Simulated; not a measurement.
# Se_N in AlN: formation energy and charge states

Se on an N site (Se_N) in AlN (F4̄3m), in a supercell of 54 atoms. The total energies were computed with r²SCAN. Formation energies are given with chemical potentials of the pure elements. For N that is the N-rich limit. Other conditions shift all charge states alike, by an amount that depends on the compounds of Se too. The solid line is the lowest formation energy, dotted lines continue each charge state, and the slope is the charge.

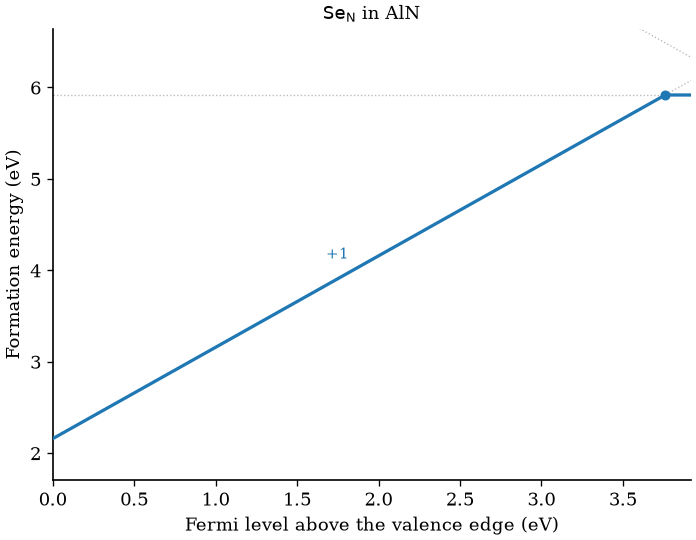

**Which charge state is the lowest with the Fermi level 1.6 eV above the valence edge, and what does the defect cost there?** +1, at 3.76 eV.

**Where is the level ε(+1/0)?** 3.76 eV above the valence edge, which is 0.16 eV below the conduction edge.

**Does it act as a donor or an acceptor when the Fermi level is in the middle of the gap?** As a donor: it is positively charged.

Levels within about 0.2 eV of a band edge can't be told from shallow ones in a cell of 54 atoms. Charge states from +1 to −1 were run. Charged states carry corrections for the periodic images and the potential's zero, of up to 0.62 eV. The gap is 3.92 eV in r²SCAN, as a rule still less than the measured one. The chemical potential of Se is that of the pure element; where a compound with the host's elements holds it more firmly, the true limit is lower, which raises all these energies alike and leaves the levels alone. The host's structure is taken as given; whether AlN has it at room conditions isn't tested.

Measured cost of this study's runs, whether or not they are used above, all on 4 threads of Arm Neoverse V1, shared host:

| run | level | formula | atoms | charge | k-mesh | cutoff | runs | wall time |
| --- | --- | --- | --- | --- | --- | --- | --- | --- |
| relaxation of atoms | r2SCAN | Al27SeN26 | 54 | -1 | 1×1×1 | 500 eV | 1 | 87 s |
| relaxation of atoms | r2SCAN, spin-polarised | Al27SeN26 | 54 | 0 | 1×1×1 | 500 eV | 1 | 3.3 min |
| relaxation of atoms | r2SCAN | Al27SeN26 | 54 | +1 | 1×1×1 | 500 eV | 1 | 63 s |
| relaxation of atoms and bands | r2SCAN | AlN | 2 | 0 | 3×3×3 | 500 eV | 1 | 2.3 s |
| SCF, from a saved state | r2SCAN | Al27SeN26 | 54 | -1 | 2×2×2 | 500 eV | 1 | 52 s |
| SCF, from a saved state | r2SCAN, spin-polarised | Al27SeN26 | 54 | 0 | 2×2×2 | 500 eV | 2 | 1.9 to 2 min each |
| SCF and fields at the nuclei, from a saved state | r2SCAN, spin-polarised | Al27SeN26 | 54 | 0 | 2×2×2 | 500 eV | 1 | 1.9 min |
| SCF, from a saved state | r2SCAN | Al27SeN26 | 54 | +1 | 2×2×2 | 500 eV | 1 | 46 s |
| SCF and bands | r2SCAN | AlN | 2 | 0 | 6×6×6 | 500 eV | 1 | 1.7 s |
| place-levels (post-processing) | r2SCAN | Al27SeN26 | 54 | 0 | – | – | 1 | 0.32 s |

Each time is that of one step. Some steps read the files of earlier runs, which need not all be listed here.
